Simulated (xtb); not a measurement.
## Geometry relaxation, with input and output: CH5FNOSc (part 3 of 5)

The same run, continued: CH5FNOSc; GFN1-xTB (xtb 6.7.1). The run did not end well. The geometry comes from this level: GFN2-xTB. The run did not end well; see the last part.

Geometry of the input (Å):
```
C  -1.1256  0.3402  1.8882
O  -0.3900  0.2961  0.6992
Sc 0.5612  0.3655  -0.8279
N  1.1400  -1.0820  -2.0664
F  1.0904  2.0024  -1.3494
H  -1.2096  1.3772  2.2454
H  -0.6317  -0.2615  2.6645
H  -2.1366  -0.0602  1.7265
H  1.6800  -0.8837  -2.9122
H  1.0218  -2.0940  -2.0678
```

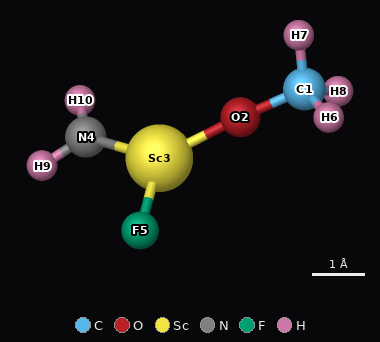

Fig. 1: The structure as given in the input (ball-and-stick view, seen at a tilt; atoms are numbered from 1 in the order of the input). Sticks mark near contacts.

## What the program printed, continued
```
 iter      E             dE          RMSdq      gap      omega  full diag
   1   -157.5107425 -0.157511E+03  0.135E+01    1.04       0.0  T
   2   -159.2209379 -0.171020E+01  0.130E+01    0.42       1.0  T
   3   -165.4582428 -0.623730E+01  0.480E+00    2.59       1.0  T
   4   -165.5696493 -0.111406E+00  0.347E+00    1.91       1.0  T
   5   -163.9363622  0.163329E+01  0.852E+00    3.00       1.0  T
   6   -163.2153426  0.721020E+00  0.100E+01    2.74       1.0  T
   7   -163.2296853 -0.143427E-01  0.100E+01    2.75       1.0  T
   8   -165.6725825 -0.244290E+01  0.164E+00    0.46       1.0  T
   9   -165.6519384  0.206442E-01  0.222E+00    1.18       1.0  T
  10   -165.6643758 -0.124374E-01  0.183E+00    0.83       1.0  T
  11   -164.8125438  0.851832E+00  0.536E+00    1.83       1.0  T
  12   -165.0506796 -0.238136E+00  0.444E+00    1.11       1.0  T
  13   -165.3299328 -0.279253E+00  0.328E+00    0.34       1.0  T
  14   -165.3120939  0.178389E-01  0.336E+00    0.39       1.0  T
  15   -165.5877094 -0.275615E+00  0.210E+00    0.08       1.0  T
  16   -165.6940102 -0.106301E+00  0.134E+00    0.19       1.0  T
  17   -165.7571777 -0.631675E-01  0.197E-01    0.04       1.0  T
  18   -165.7251200  0.320577E-01  0.900E-01    0.02       1.0  T
  19   -165.6909580  0.341620E-01  0.136E+00    0.21       1.0  T
  20   -165.7386402 -0.476822E-01  0.696E-01    0.02       1.0  T
  21   -165.7573545 -0.187143E-01  0.959E-02    0.04       1.0  T
  22   -165.7573606 -0.611953E-05  0.859E-02    0.04       1.0  T
  23   -165.6695769  0.877838E-01  0.147E+00    0.04       1.0  T
  24   -165.7058137 -0.362368E-01  0.118E+00    0.15       1.0  T
  25   -165.7520049 -0.461912E-01  0.376E-01    0.06       1.0  T
  26   -165.5544769  0.197528E+00  0.223E+00    0.08       1.0  T
  27   -165.6885629 -0.134086E+00  0.139E+00    0.22       1.0  T
  28   -165.7140061 -0.254432E-01  0.107E+00    0.13       1.0  T
  29   -165.6007915  0.113215E+00  0.198E+00    0.07       1.0  T
  30   -165.6970422 -0.962508E-01  0.129E+00    0.18       1.0  T
  31   -165.7574193 -0.603770E-01  0.334E-02    0.04       1.0  T
  32   -165.7289410  0.284783E-01  0.850E-01    0.02       1.0  T
  33   -165.7336518 -0.471083E-02  0.792E-01    0.10       1.0  T
  34   -165.7506345 -0.169827E-01  0.420E-01    0.02       1.0  T
  35   -165.7547198 -0.408527E-02  0.265E-01    0.06       1.0  T
  36   -165.7563471 -0.162730E-02  0.168E-01    0.03       1.0  T
  37   -165.7564654 -0.118319E-03  0.158E-01    0.05       1.0  T
  38   -165.7572208 -0.755421E-03  0.742E-02    0.04       1.0  T
  39   -165.7572129  0.795244E-05  0.746E-02    0.05       1.0  T
  40   -165.7574009 -0.188054E-03  0.280E-02    0.04       1.1  T
  41   -165.7573911  0.987152E-05  0.316E-02    0.04       1.0  T
  42   -165.7574276 -0.365733E-04  0.870E-03    0.04       3.6  T
  43   -165.7574253  0.229125E-05  0.112E-02    0.04       2.8  T
  44   -165.7574303 -0.491312E-05  0.170E-03    0.04      18.6  T
  45   -165.7574298  0.470180E-06  0.382E-03    0.04       8.3  T
  46   -165.7574304 -0.567174E-06  0.668E-04    0.04      47.3  T
  47   -165.7574304 -0.291905E-08  0.590E-04    0.04      53.6  T
  48   -165.7574304 -0.134998E-07  0.292E-05    0.04    1082.6  T
  49   -165.7574304  0.788418E-09  0.145E-04    0.04     218.6  T
     SCC iter.                  ...        0 min,  0.011 sec
     gradient                   ...        0 min,  0.004 sec
 * total energy  :  -157.9812821 Eh     change        0.1173711E+01 Eh
   gradient norm :    24.6851781 Eh/α   predicted    -0.5253242E+02 (*******%)
   displ. norm   :     0.8407351 α      lambda       -0.1543395E+02
   maximum displ.:     0.5048437 α      in ANC's #10, #15, #18, ...

........................................................................
.............................. CYCLE    8 ..............................
........................................................................

 iter      E             dE          RMSdq      gap      omega  full diag
   1   -176.8532758 -0.176853E+03  0.528E+00    0.89       0.0  T
   2   -174.9335343  0.191974E+01  0.911E+00    1.17       1.0  T
   3   -178.2472449 -0.331371E+01  0.161E+00    1.50       1.0  T
   4   -178.2516796 -0.443464E-02  0.100E+00    1.25       1.0  T
   5   -178.2535225 -0.184291E-02  0.195E-01    0.85       1.0  T
   6   -178.2537982 -0.275734E-03  0.831E-02    0.96       1.0  T
   7   -178.2538275 -0.292951E-04  0.538E-02    0.95       1.0  T
   8   -178.2538486 -0.211349E-04  0.158E-02    0.95       2.0  T
   9   -178.2538515 -0.287879E-05  0.563E-03    0.95       5.6  T
  10   -178.2538520 -0.519025E-06  0.108E-03    0.95      29.3  T
  11   -178.2538520  0.218079E-07  0.115E-03    0.95      27.5  T
  12   -178.2538520 -0.239409E-07  0.350E-04    0.95      90.2  T
  13   -178.2538520 -0.222420E-08  0.479E-05    0.95     660.4  T
  14   -178.2538520 -0.295017E-10  0.271E-05    0.95    1167.1  T
     SCC iter.                  ...        0 min,  0.003 sec
     gradient                   ...        0 min,  0.004 sec
 * total energy  :  -167.6683960 Eh     change       -0.9687114E+01 Eh
   gradient norm :    39.5104491 Eh/α   predicted    -0.1317161E+02 (  35.97%)
   displ. norm   :     0.8419693 α      lambda       -0.2830619E+02
   maximum displ.:     0.3822080 α      in ANC's #18, #22, #24, ...

........................................................................
.............................. CYCLE    9 ..............................
........................................................................

 iter      E             dE          RMSdq      gap      omega  full diag
   1   -270.8651283 -0.270865E+03  0.104E+01    1.00       0.0  T
   2   -270.9172133 -0.520850E-01  0.616E+00    1.09       1.0  T
   3   -270.9344475 -0.172341E-01  0.381E-01    1.16       1.0  T
   4   -270.9354419 -0.994451E-03  0.143E-01    1.23       1.0  T
   5   -270.9355737 -0.131750E-03  0.352E-02    1.26       1.0  T
   6   -270.9355774 -0.370782E-05  0.796E-03    1.25       4.0  T
   7   -270.9355775 -0.172946E-06  0.223E-03    1.25      14.2  T
   8   -270.9355776 -0.762731E-08  0.731E-04    1.25      43.2  T
   9   -270.9355776 -0.605837E-09  0.265E-05    1.25    1194.6  T
  10   -270.9355776 -0.255795E-11  0.540E-06    1.25    5857.9  T
     SCC iter.                  ...        0 min,  0.002 sec
     gradient                   ...        0 min,  0.004 sec
 * total energy  :  -213.2325612 Eh     change       -0.4556417E+02 Eh
   gradient norm :   338.6486678 Eh/α   predicted    -0.2418640E+02 ( -46.92%)
   displ. norm   :     0.8647917 α      lambda       -0.2860346E+03
   maximum displ.:     0.4732878 α      in ANC's #19, #24, #22, ...

........................................................................
.............................. CYCLE   10 ..............................
........................................................................

 iter      E             dE          RMSdq      gap      omega  full diag
   1   -179.3816994 -0.179382E+03  0.221E+01    9.32       0.0  T
   2   -190.1174765 -0.107358E+02  0.145E+01    1.82       1.0  T
   3   -196.4071747 -0.628970E+01  0.489E+00    1.72       1.0  T
   4   -196.3880614  0.191133E-01  0.485E+00    0.38       1.0  T
   5   -194.7742648  0.161380E+01  0.773E+00    2.51       1.0  T
   6   -196.9394032 -0.216514E+01  0.277E+00    1.27       1.0  T
   7   -196.6306045  0.308799E+00  0.325E+00    0.95       1.0  T
   8   -196.9778634 -0.347259E+00  0.299E+00    0.96       1.0  T
   9   -196.9732212  0.464222E-02  0.300E+00    0.78       1.0  T
  10   -196.9877569 -0.145357E-01  0.284E+00    0.74       1.0  T
  11   -196.8267881  0.160969E+00  0.319E+00    0.38       1.0  T
  12   -196.8306550 -0.386683E-02  0.317E+00    0.38       1.0  T
  13   -196.8620108 -0.313559E-01  0.296E+00    0.22       1.0  T
  14   -197.0441992 -0.182188E+00  0.204E+00    0.41       1.0  T
  15   -197.0454843 -0.128501E-02  0.182E+00    0.35       1.0  T
  16   -197.0560378 -0.105535E-01  0.179E+00    0.29       1.0  T
  17   -197.0791622 -0.231244E-01  0.152E+00    0.17       1.0  T
  18   -197.0904056 -0.112434E-01  0.137E+00    0.13       1.0  T
  19   -197.1163272 -0.259216E-01  0.663E-01    0.06       1.0  T
  20   -197.0740371  0.422900E-01  0.160E+00    0.18       1.0  T
  21   -197.1175535 -0.435163E-01  0.628E-01    0.06       1.0  T
  22   -197.0908645  0.266889E-01  0.134E+00    0.13       1.0  T
  23   -197.1173407 -0.264761E-01  0.713E-01    0.07       1.0  T
  24   -197.1115394  0.580123E-02  0.897E-01    0.09       1.0  T
  25   -197.1243527 -0.128133E-01  0.375E-01    0.05       1.0  T
  26   -197.1214298  0.292292E-02  0.356E-01    0.03       1.0  T
  27   -197.1259390 -0.450917E-02  0.173E-01    0.04       1.0  T
  28   -197.1264565 -0.517535E-03  0.228E-01    0.05       1.0  T
  29   -197.1274984 -0.104183E-02  0.535E-02    0.05       1.0  T
  30   -197.1270176  0.480797E-03  0.127E-01    0.04       1.0  T
  31   -197.1275020 -0.484395E-03  0.384E-02    0.04       1.0  T
  32   -197.1273482  0.153747E-03  0.809E-02    0.05       1.0  T
  33   -197.1274408 -0.926137E-04  0.585E-02    0.05       1.0  T
  34   -197.1275442 -0.103327E-03  0.162E-02    0.04       1.9  T
  35   -197.1275517 -0.754361E-05  0.259E-03    0.04      12.2  T
  36   -197.1275459  0.585119E-05  0.147E-02    0.04       2.2  T
  37   -197.1275516 -0.573809E-05  0.344E-03    0.04       9.2  T
  38   -197.1275516 -0.536233E-07  0.363E-03    0.04       8.7  T
  39   -197.1275520 -0.328453E-06  0.116E-03    0.04      27.2  T
  40   -197.1275520 -0.383573E-07  0.266E-04    0.04     119.1  T
  41   -197.1275520 -0.885905E-09  0.112E-04    0.04     281.3  T
  42   -197.1275520  0.109983E-08  0.222E-04    0.04     142.1  T
  43   -197.1275520 -0.158454E-08  0.900E-06    0.04    3513.9  T
     SCC iter.                  ...        0 min,  0.010 sec
     gradient                   ...        0 min,  0.004 sec
 * total energy  :  -126.4314997 Eh     change        0.8680106E+02 Eh
   gradient norm :   343.9062196 Eh/α   predicted    -0.2499749E+03 (-387.99%)
   displ. norm   :     0.8406822 α      lambda       -0.2248057E+03
   maximum displ.:     0.4891131 α      in ANC's #19, #23, #10, ...

........................................................................
.............................. CYCLE   11 ..............................
........................................................................

 iter      E             dE          RMSdq      gap      omega  full diag
   1   -157.8537406 -0.157854E+03  0.169E+01    6.59       0.0  T
   2   -169.3824373 -0.115287E+02  0.129E+01    1.86       1.0  T
   3   -176.4563916 -0.707395E+01  0.497E+00    1.43       1.0  T
   4   -176.9025833 -0.446192E+00  0.298E+00    0.79       1.0  T
   5   -176.9203350 -0.177517E-01  0.924E-01    0.55       1.0  T
   6   -176.9086857  0.116493E-01  0.950E-01    0.40       1.0  T
   7   -176.9402960 -0.316103E-01  0.485E-01    0.60       1.0  T
   8   -176.9418780 -0.158194E-02  0.171E-01    0.52       1.0  T
   9   -176.9425166 -0.638574E-03  0.130E-01    0.51       1.0  T
  10   -176.9428906 -0.374093E-03  0.472E-02    0.49       1.0  T
  11   -176.9429217 -0.310979E-04  0.312E-02    0.49       1.0  T
  12   -176.9429491 -0.273719E-04  0.633E-03    0.48       5.0  T
  13   -176.9429499 -0.738482E-06  0.418E-03    0.48       7.6  T
  14   -176.9429504 -0.534142E-06  0.790E-05    0.48     400.2  T
  15   -176.9429504 -0.991633E-10  0.353E-05    0.48     896.9  T
     SCC iter.                  ...        0 min,  0.003 sec
     gradient                   ...        0 min,  0.004 sec
 * total energy  :  -166.5253395 Eh     change       -0.4009384E+02 Eh
   gradient norm :    47.1543884 Eh/α   predicted    -0.1918432E+03 ( 378.49%)
   displ. norm   :     0.8273988 α      lambda       -0.2376447E+02
   maximum displ.:     0.4721110 α      in ANC's #6, #8, #18, ...

........................................................................
.............................. CYCLE   12 ..............................
........................................................................

 iter      E             dE          RMSdq      gap      omega  full diag
   1   -229.7088427 -0.229709E+03  0.730E+00    3.42       0.0  T
   2   -229.6706120  0.382306E-01  0.400E+00    2.15       1.0  T
   3   -229.6093595  0.612526E-01  0.442E+00    3.17       1.0  T
   4   -229.9598541 -0.350495E+00  0.113E+00    2.72       1.0  T
   5   -229.9992204 -0.393663E-01  0.109E-01    2.54       1.0  T
   6   -229.9994585 -0.238040E-03  0.318E-02    2.59       1.0  T
   7   -229.9994712 -0.127604E-04  0.190E-02    2.59       1.7  T
   8   -229.9994789 -0.771538E-05  0.303E-03    2.58      10.4  T
   9   -229.9994790 -0.690868E-07  0.133E-03    2.58      23.8  T
  10   -229.9994791 -0.480986E-07  0.120E-04    2.58     264.1  T
  11   -229.9994791 -0.191591E-09  0.232E-05    2.58    1365.7  T
     SCC iter.                  ...        0 min,  0.002 sec
     gradient                   ...        0 min,  0.004 sec
 * total energy  :  -200.7967234 Eh     change       -0.3427138E+02 Eh
   gradient norm :    69.7721489 Eh/α   predicted    -0.2001668E+02 ( -41.59%)
   displ. norm   :     0.9150780 α      lambda       -0.4472459E+02
   maximum displ.:     0.4155866 α      in ANC's #24, #19, #10, ...

........................................................................
.............................. CYCLE   13 ..............................
........................................................................

 iter      E             dE          RMSdq      gap      omega  full diag
   1   -213.1947942 -0.213195E+03  0.138E+01    1.59       0.0  T
   2   -217.2973715 -0.410258E+01  0.837E+00    1.34       1.0  T
   3   -218.4867826 -0.118941E+01  0.478E+00    3.42       1.0  T
   4   -218.8732019 -0.386419E+00  0.152E+00    3.42       1.0  T
   5   -218.8702292  0.297279E-02  0.151E+00    3.19       1.0  T
   6   -218.9811395 -0.110910E+00  0.293E-01    3.24       1.0  T
   7   -218.9821164 -0.976904E-03  0.348E-02    3.25       1.0  T
   8   -218.9820633  0.530877E-04  0.338E-02    3.25       1.0  T
   9   -218.9821238 -0.604514E-04  0.264E-03    3.25      12.0  T
  10   -218.9821240 -0.192588E-06  0.170E-03    3.25      18.6  T
  11   -218.9821241 -0.148233E-06  0.850E-05    3.25     371.8  T
  12   -218.9821241 -0.702300E-10  0.202E-05    3.25    1563.2  T
     SCC iter.                  ...        0 min,  0.003 sec
     gradient                   ...        0 min,  0.004 sec
 * total energy  :  -136.4549138 Eh     change        0.6434181E+02 Eh
   gradient norm :   379.0426985 Eh/α   predicted    -0.4108774E+02 (-163.86%)
   displ. norm   :     0.5422760 α      lambda       -0.2005477E+03
   maximum displ.:     0.3585214 α      in ANC's #24, #19, #18, ...

........................................................................
.............................. CYCLE   14 ..............................
........................................................................

 iter      E             dE          RMSdq      gap      omega  full diag
   1   -229.8128074 -0.229813E+03  0.107E+01    5.22       0.0  T
   2   -233.9203388 -0.410753E+01  0.663E+00    0.96       1.0  T
   3   -235.3811055 -0.146077E+01  0.185E+00    3.31       1.0  T
   4   -235.3258450  0.552605E-01  0.212E+00    4.06       1.0  T
   5   -235.4013265 -0.754815E-01  0.965E-01    3.50       1.0  T
   6   -235.4367983 -0.354717E-01  0.423E-01    3.76       1.0  T
   7   -235.4423645 -0.556624E-02  0.951E-02    3.71       1.0  T
   8   -235.4426276 -0.263061E-03  0.924E-03    3.70       3.4  T
   9   -235.4426293 -0.177914E-05  0.670E-03    3.70       4.7  T
  10   -235.4426310 -0.163702E-05  0.125E-03    3.70      25.3  T
  11   -235.4426310 -0.583768E-07  0.118E-04    3.70     268.2  T
  12   -235.4426310 -0.577757E-09  0.242E-05    3.70    1306.1  T
     SCC iter.                  ...        0 min,  0.003 sec
     gradient                   ...        0 min,  0.004 sec
 * total energy  :  -204.2583606 Eh     change       -0.6780345E+02 Eh
   gradient norm :   103.9062816 Eh/α   predicted    -0.1297607E+03 (  91.38%)
   displ. norm   :     0.9242872 α      lambda       -0.6294406E+02
   maximum displ.:     0.4621011 α      in ANC's #18, #8, #15, ...
```

Run time: the xtb run behind this (10 atoms in its input) lasted 0.32 s of wall time on one thread of Intel Xeon at 2.7 GHz. The command was `xtb geom.xyz -o vtight --gfn 1 > geom.out 2> xtb.err`. The host was shared, so the time is rough.
